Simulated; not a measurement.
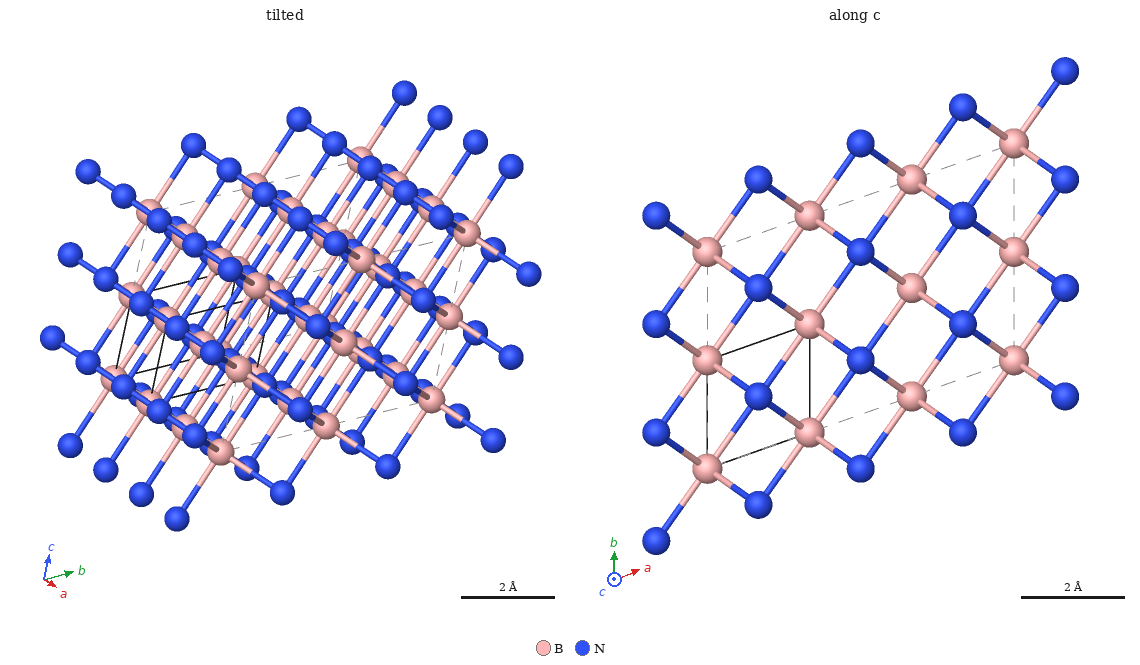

Shown here is a ball-and-stick view of the crystal, taken slightly off an axis and along the c axis. Solid lines give the simulation cell, repeated here 3×2×2 times. A few atoms beyond the faces are included.

Input used:
```yaml
crystal:
  lattice:
    - [0.0, 1.7283676756, 1.7283676756]
    - [1.7283676756, 0.0, 1.7283676756]
    - [1.7283676756, 1.7283676756, 0.0]
  atoms:
    - { symbol: B, position: [0.0, 0.0, 0.0] }
    - { symbol: "N", position: [0.5, 0.5, 0.5] }
kpoints:
  mp_grid: { grid: [12, 12, 12] }
  band_path:
    path:
      - [0.0, 0.0, 0.0]
      - [0.5, 0.0, 0.5]
      - [0.625, 0.25, 0.625]
      - [0.375, 0.375, 0.75]
      - [0.5, 0.5, 0.5]
      - [0.5, 0.25, 0.75]
      - [0.0, 0.166667, -0.166667]
      - [0.0, 0.5, 0.5]
    npoints: 1
hamiltonian:
  xc: r2scan
scf:
  occupations: { method: fixed }
  n_extra_bands: 4
output:
  forces: true
  stress: true
  eigenvalues: true
```
Run as:
```sh
dft run input.yaml --threads 4 --pin off --max-ram 4608MiB --backend cpu --events-out ev --progress --plain --runs-dir out
```

Theory: DFT, r2SCAN, plane waves, PAW. Numerical settings: a kinetic-energy cutoff of 500 eV, a 12×12×12 sampling of the Brillouin zone, no spin polarisation.

> Metal or not?

A semiconductor at this level, with a gap of 1.58 eV, indirect; the smallest direct gap is 6.66 eV.

> Would the cell expand or shrink if it could?

The computed pressure is 12.7 GPa (compressed: it would expand).

The cell started as a structure type filled with these elements by a generator (whether the compound takes this form wasn't checked). The cell was then strained or its atoms displaced on purpose. A calculation with the program used it as input.

At this level of theory the cell isn't at rest (compressed, at 13 GPa), so its distances can differ from those at equilibrium, the more so the softer the solid.

The r2SCAN single point behind this (2 atoms in its input) needed 1.1 s of wall time on 4 threads of Arm Neoverse N1, with a peak memory of 0.27 GiB. The host was shared, so the time is rough. The program was a development build.
